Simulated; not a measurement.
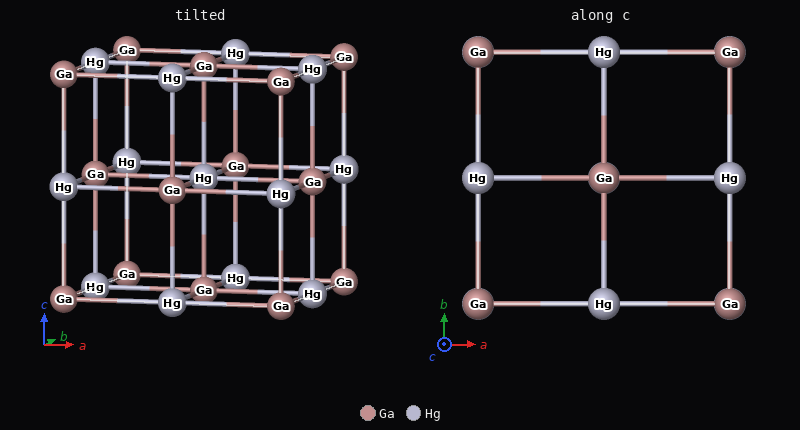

Shown here is a ball-and-stick view of the crystal, taken slightly off an axis and along the c axis. The lines enclose the conventional unit cell; boundary atoms appear with their images. Cell: a = 5.79 Å, b = 5.79 Å, c = 5.79 Å, α = 90.00°, β = 90.00°, γ = 90.00°.

It goes back to a structure type filled with these elements by a generator (whether the compound takes this form wasn't checked). Earlier steps of the study may have refined or changed the cell and positions. The program was used for an electronic-structure calculation on it.

> Caption:

Chemical formula GaHg. The atoms follow space group Fm-3m (No. 225); the Bravais lattice is face-centred cubic. Type of structure: rock salt (NaCl type). It has 8 atoms to the cell (4 Ga, 4 Hg). Each Ga has six Hg in an octahedral arrangement at about 2.9 Å. About every Hg there are six Ga in an octahedral arrangement at about 2.9 Å. The bonds build a three-dimensional framework.

Calculation details: DFT r2SCAN, scalar-relativistic, plane waves, PAW; plane waves up to 500 eV, k-points about 0.12 Å⁻¹ apart, Gaussian smearing of 0.1 eV, no spin polarisation.

> Classify it as metallic or gapped, with the value.

A metal: bands cross the Fermi level.

> What does a Bader analysis give?

Ga +0.35 e; Hg -0.35 e.

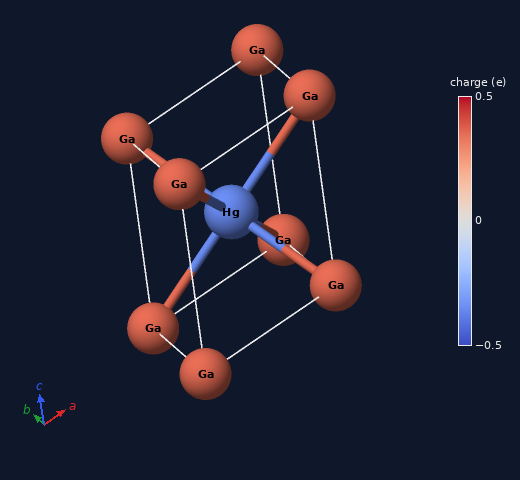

The atoms coloured by those charges. The run's cell of 2 atoms is drawn, so axes and origin can differ from the first picture.

> Is the structure relaxed at this level of theory?

No. All forces vanish to within 0.01 eV/Å. The pressure is -2.2 GPa, so the cell would contract.

The r2SCAN single point behind this (2 atoms in its input) needed 24 s of wall time on one thread of Intel Xeon 6975P-C (Granite Rapids), with a peak memory of 0.61 GiB. Command: `dft run input.yaml --threads 1 --pin off --max-ram 2048MiB --backend cpu --events-out ev --progress --plain --runs-dir out`. The host was shared with other jobs. The program was a development build.
